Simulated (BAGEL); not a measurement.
# SiPNH6O (SMILES N[SiH](O)P): B3LYP/def2-SVP (density fitting with qzvpp-jkfit)

Aim: the energy change on altering one bond length of SiPNH6O at B3LYP/def2-SVP (density fitting with qzvpp-jkfit), from 2 runs. 

The results are computed with BAGEL 1.2.2.

### Step 1. Starting point

SiPNH6O has 10 atoms, charge 0, and is taken as a singlet. As SMILES, `N[SiH](O)P`. Geometry: relaxed at GFN2-xTB. This is one conformer, not always the lowest.

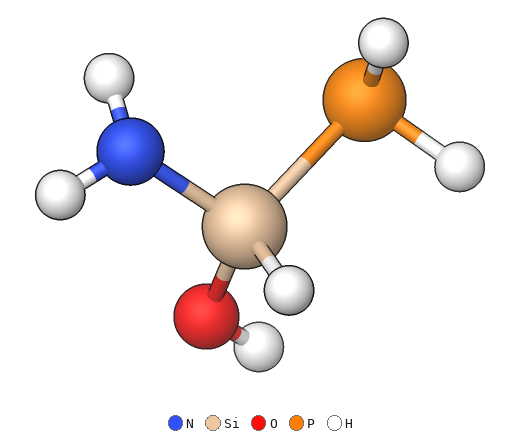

Viewed from a chosen angle; nitrogen blue, silicon light orange, oxygen red, phosphorus orange, hydrogen white.

### Step 2. The energy at B3LYP/def2-SVP (density fitting with qzvpp-jkfit)

Input file calc.json:

```json
{ "bagel": [

{
  "title": "molecule",
  "basis": "svp",
  "df_basis": "qzvpp-jkfit",
  "angstrom": true,
  "geometry": [
    { "atom": "N", "xyz": [       0.425650,       1.604060,       0.195160 ] },
    { "atom": "Si", "xyz": [       0.061890,      -0.056100,       0.440620 ] },
    { "atom": "O", "xyz": [      -1.332270,      -0.238570,       1.273300 ] },
    { "atom": "P", "xyz": [      -0.176540,      -0.973760,      -1.594960 ] },
    { "atom": "H", "xyz": [       0.078480,       2.067180,      -0.629650 ] },
    { "atom": "H", "xyz": [       0.362730,       2.221720,       0.987520 ] },
    { "atom": "H", "xyz": [       1.155130,      -0.600520,       1.247140 ] },
    { "atom": "H", "xyz": [      -1.832980,      -1.049130,       1.254000 ] },
    { "atom": "H", "xyz": [       0.138510,      -2.256130,      -1.181950 ] },
    { "atom": "H", "xyz": [       1.119390,      -0.718740,      -1.991180 ] }
  ]
},

{
  "title": "ks",
  "xc_func": "b3lyp"
},

{
  "title": "print",
  "file": "orbitals.molden",
  "orbitals": true
}

]}
```

Started as:

```
BAGEL_NUM_THREADS=1 BAGEL calc.json > calc.out
```

What it wrote:

```text
* using 1 threads per process

  ===============================================================
  ===============================================================

  *** Geometry ***

  { "atom" : "N", "xyz" : [      0.804362,      3.031234,      0.368799 ] },
  { "atom" : "Si", "xyz" : [      0.116955,     -0.106014,      0.832651 ] },
  { "atom" : "O", "xyz" : [     -2.517625,     -0.450832,      2.406188 ] },
  { "atom" : "P", "xyz" : [     -0.333612,     -1.840140,     -3.014038 ] },
  { "atom" : "H", "xyz" : [      0.148306,      3.906404,     -1.189866 ] },
  { "atom" : "H", "xyz" : [      0.685460,      4.198442,      1.866142 ] },
  { "atom" : "H", "xyz" : [      2.182879,     -1.134818,      2.356753 ] },
  { "atom" : "H", "xyz" : [     -3.463830,     -1.982568,      2.369717 ] },
  { "atom" : "H", "xyz" : [      0.261746,     -4.263468,     -2.233562 ] },
  { "atom" : "H", "xyz" : [      2.115341,     -1.358222,     -3.762785 ] },

  Number of auxiliary basis functions:      518

  Since a DF basis is specified, we compute 2- and 3-index integrals:
    o Being stored without compression. Storage requirement is 0.037 GB

  Number of basis functions:       94
  Number of electrons      :       50

    * METHOD: MOLECULE                             0.24

  *** Kohn-Sham DFT ***

    * Removing 18691 points whose weight is below 1.00e-10
    * Grid points: 130369

  === Nuclear Repulsion ===
   230.2189672742

       - DIIS with orbital gradients will be used.

  === KS iteration (b3lyp / svp) ===
      0       -735.80001620          0.11304366           0.48
      1       -724.50419662          0.12811657           0.44
      2       -671.02516186          0.24128890           0.44
      3       -739.52239346          0.12642061           0.43
      4       -760.50016633          0.07245674           0.43
      5       -760.52838607          0.06402740           0.45
      6       -764.01574021          0.01718967           0.45
      7       -764.19353119          0.00819334           0.44
      8       -764.23098010          0.00193659           0.44
      9       -764.23272914          0.00082553           0.44
     10       -764.23313820          0.00012271           0.44
     11       -764.23314567          0.00005198           0.44
     12       -764.23314700          0.00001008           0.44
     13       -764.23314707          0.00000304           0.44
     14       -764.23314707          0.00000200           0.44
     15       -764.23314707          0.00000082           0.44
     16       -764.23314707          0.00000010           0.44
     17       -764.23314707          0.00000002           0.44
     18       -764.23314707          0.00000000           0.44
    * SCF iteration converged.

    * Permanent dipole moment:
           (    0.161208,     0.075134,    -0.102453) a.u.

    * METHOD: KS                                   9.11

    * METHOD: PRINT                                0.01

  ===============================================================
```

It took 9.6 s on 1 thread of Arm Neoverse V2, shared host; peak memory 0.57 GiB.

### Step 3. The distorted shape at the same level

Input file calc.json:

```json
{ "bagel" : [

{
  "title" : "molecule",
  "basis" : "svp",
  "df_basis" : "qzvpp-jkfit",
  "angstrom" : true,
  "geometry" : [
    { "atom" : "N", "xyz" : [       0.435087,       1.511424,       0.076322 ] },
    { "atom" : "Si", "xyz" : [       0.071327,      -0.148736,       0.321782 ] },
    { "atom" : "O", "xyz" : [      -1.322833,      -0.331206,       1.154462 ] },
    { "atom" : "P", "xyz" : [      -0.167103,      -1.066396,      -1.713798 ] },
    { "atom" : "H", "xyz" : [       0.087917,       1.974544,      -0.748488 ] },
    { "atom" : "H", "xyz" : [       0.362730,       2.221720,       0.987520 ] },
    { "atom" : "H", "xyz" : [       1.164567,      -0.693156,       1.128302 ] },
    { "atom" : "H", "xyz" : [      -1.823543,      -1.141766,       1.135162 ] },
    { "atom" : "H", "xyz" : [       0.147947,      -2.348766,      -1.300788 ] },
    { "atom" : "H", "xyz" : [       1.128827,      -0.811376,      -2.110018 ] }
  ]
},

{
  "title" : "ks",
  "xc_func" : "b3lyp"
},

{
  "title" : "print",
  "file" : "orbitals.molden",
  "orbitals" : true
}

]}
```

Started as:

```
BAGEL_NUM_THREADS=1 BAGEL calc.json > calc.out
```

What it wrote:

```text
* using 1 threads per process

  ===============================================================
  ===============================================================

  *** Geometry ***

  { "atom" : "N", "xyz" : [      0.822195,      2.856177,      0.144228 ] },
  { "atom" : "Si", "xyz" : [      0.134788,     -0.281070,      0.608080 ] },
  { "atom" : "O", "xyz" : [     -2.499792,     -0.625889,      2.181617 ] },
  { "atom" : "P", "xyz" : [     -0.315779,     -2.015196,     -3.238609 ] },
  { "atom" : "H", "xyz" : [      0.166139,      3.731347,     -1.414437 ] },
  { "atom" : "H", "xyz" : [      0.685460,      4.198442,      1.866142 ] },
  { "atom" : "H", "xyz" : [      2.200713,     -1.309875,      2.132182 ] },
  { "atom" : "H", "xyz" : [     -3.445997,     -2.157625,      2.145145 ] },
  { "atom" : "H", "xyz" : [      0.279579,     -4.438524,     -2.458133 ] },
  { "atom" : "H", "xyz" : [      2.133174,     -1.533278,     -3.987356 ] },

  Number of auxiliary basis functions:      518

  Since a DF basis is specified, we compute 2- and 3-index integrals:
    o Being stored without compression. Storage requirement is 0.037 GB

  Number of basis functions:       94
  Number of electrons      :       50

    * METHOD: MOLECULE                             0.24

  *** Kohn-Sham DFT ***

    * Removing 18493 points whose weight is below 1.00e-10
    * Grid points: 130567

  === Nuclear Repulsion ===
   229.4601139666

       - DIIS with orbital gradients will be used.

  === KS iteration (b3lyp / svp) ===
      0       -733.66228911          0.10189626           0.47
      1       -708.46894660          0.13560460           0.43
      2       -699.97505613          0.19279110           0.42
      3       -740.85260513          0.11796898           0.42
      4       -756.38658050          0.08514836           0.41
      5       -756.12318305          0.07820315           0.42
      6       -764.09910106          0.01333395           0.42
      7       -764.12332441          0.01290548           0.44
      8       -764.21669250          0.00250051           0.44
      9       -764.22098017          0.00050189           0.43
     10       -764.22110748          0.00025724           0.43
     11       -764.22113930          0.00011935           0.43
     12       -764.22114706          0.00001511           0.42
     13       -764.22114722          0.00000375           0.42
     14       -764.22114723          0.00000084           0.44
     15       -764.22114723          0.00000044           0.43
     16       -764.22114723          0.00000012           0.43
     17       -764.22114723          0.00000004           0.43
     18       -764.22114723          0.00000002           0.43
     19       -764.22114723          0.00000001           0.43
    * SCF iteration converged.

    * Permanent dipole moment:
           (    0.164605,     0.061792,    -0.121432) a.u.

    * METHOD: KS                                   9.28

    * METHOD: PRINT                                0.01

  ===============================================================
```

Wall time 9.9 s (1 thread of Arm Neoverse V2, shared host); peak memory 0.57 GiB.

### Step 4. Outcome

Level: B3LYP/def2-SVP (density fitting with qzvpp-jkfit).

```
                                                         quantity          value
                                        first shape: total energy  -764.23315 Eh
                                       first shape: dipole moment         0.52 D
                                         first shape: HOMO energy       -6.97 eV
                                         first shape: LUMO energy        0.64 eV
                                       first shape: HOMO–LUMO gap        7.61 eV
                                    distorted shape: total energy  -764.22115 Eh
                                   distorted shape: dipole moment         0.54 D
                                     distorted shape: HOMO energy       -6.96 eV
                                     distorted shape: LUMO energy        0.47 eV
                                   distorted shape: HOMO–LUMO gap        7.44 eV
energy change with the N1–H6 bond stretched from 1.007 to 1.158 Å       0.327 eV
```

In words: With the N1–H6 bond stretched from 1.007 to 1.158 Å the energy rises by 0.33 eV (31.5 kJ/mol). The first shape isn't relaxed at this level, so the change isn't measured from a minimum.
